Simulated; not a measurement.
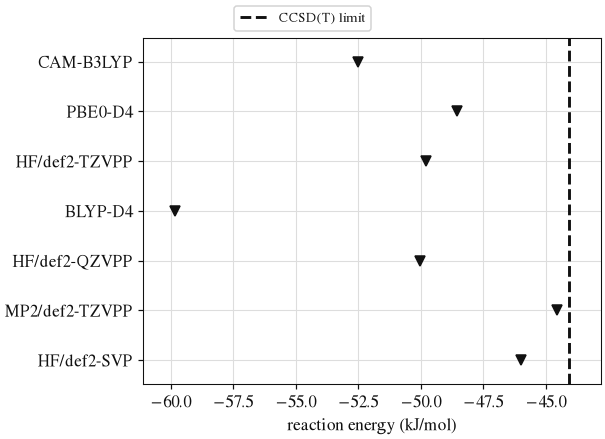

Electronic reaction energy of CH₅GaO (C[O][GaH2]) + SiH₃ ([SiH3]) [doublet] → CH₄GaO (C[O][GaH]) [doublet] + SiH₄ ([SiH4]) (SMILES in brackets) at several levels (functionals in def2-TZVPP unless a basis is named), isolated molecules at PBE0-D4 triple-zeta geometries, minima by their frequencies, no zero-point or thermal terms. The line is frozen-core CCSD(T) at the basis limit (MP2 extrapolated from triple and quadruple zeta, plus CCSD(T) less MP2 in a smaller set). No dispersion term is added to CAM-B3LYP. The distance of MP2/def2-TZVPP and HF/def2-SVP to the limit includes basis error.

**What range do the values span, the line included?**

From −59.9 kJ/mol (BLYP-D4) to −44.1 kJ/mol (CCSD(T) limit).

**Which level comes closest to the line (CCSD(T) limit), and which misses most?**

Closest MP2/def2-TZVPP (−44.5 kJ/mol), against −44.1 kJ/mol; farthest BLYP-D4 (−59.9 kJ/mol).

Caveats: no scalar relativity up to krypton; outer-core shells are correlated without core-valence functions, which makes the correlated values less sure.
